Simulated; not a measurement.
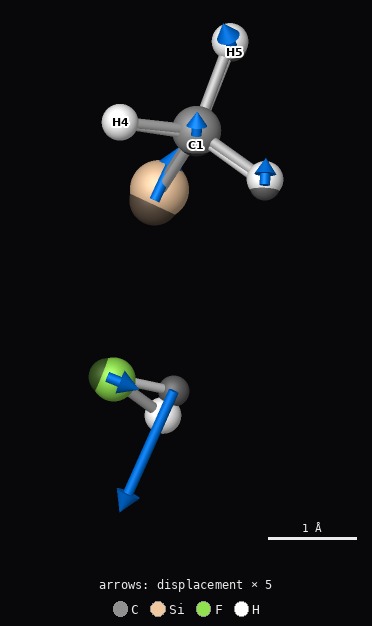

A relaxation of CH4FSi (multiplicity 2). The starting structure is drawn faded, the final one solid; blue arrows show the displacements, 5 times their true length. The two geometries are superimposed by the best rigid fit.

A ball-and-stick model, seen from a free direction.

Method: UKS PBE0-D4/def2-TZVP.

Input file:
```yaml
crystal:
  periodic: [false, false, false]
  atoms:
    - {symbol: C, position_ang: [-0.628066, 0.344899, -0.273666]}
    - {symbol: Si, position_ang: [1.093057, -0.492354, -0.184780]}
    - {symbol: F, position_ang: [0.208035, -2.281380, 0.968599]}
    - {symbol: H, position_ang: [-1.334229, -0.208878, -0.930209]}
    - {symbol: H, position_ang: [-0.473795, 1.342755, -0.746834]}
    - {symbol: H, position_ang: [-1.116481, 0.515103, 0.709375]}
    - {symbol: H, position_ang: [0.814236, -1.836461, 1.568458]}
basis:
  gaussian: {orbitals: def2-TZVP}
magnetization: {spin_polarized: true, initial_magnetization: 1}
hamiltonian: {xc: pbe0, dispersion: d4}
relax: {f_tol: 0.005, max_steps: 200}
```

Launched with:
```bash
dft run in.yaml --threads 2 --pin off --events-out ev --progress --plain --max-ram 4352MiB
```

Question: What did the optimiser do to the structure, and how much energy did it gain?

Answer: The atom that moves furthest after the best rigid fit is H7 (0.31 Å). Largest moves by element: H 0.31 Å, Si 0.13 Å, F 0.08 Å, C 0.06 Å. Near-neighbour distances that change, for instance: Si2–F3 2.305 → 2.434 Å, F3–H7 0.962 → 0.928 Å, C1–Si2 1.916 → 1.894 Å, C1–H4 1.112 → 1.094 Å. Over 12 accepted moves (15 points after the start) the energy falls by 5.42 kJ/mol. The largest force component goes from 0.61 to 0.0039 eV/Å. The line search rejected the trial steps at points 4, 8, 12 of the run, counted from 0. The forces were under the threshold at step 13 (counted from 0), but the run went on from there. Cost: 53 s on 2 threads of Arm Neoverse V1, with other jobs on the host.

Limits of the set-up: the start holds two separate molecules, 2.2 Å apart at their closest, whose relative position is a soft coordinate.
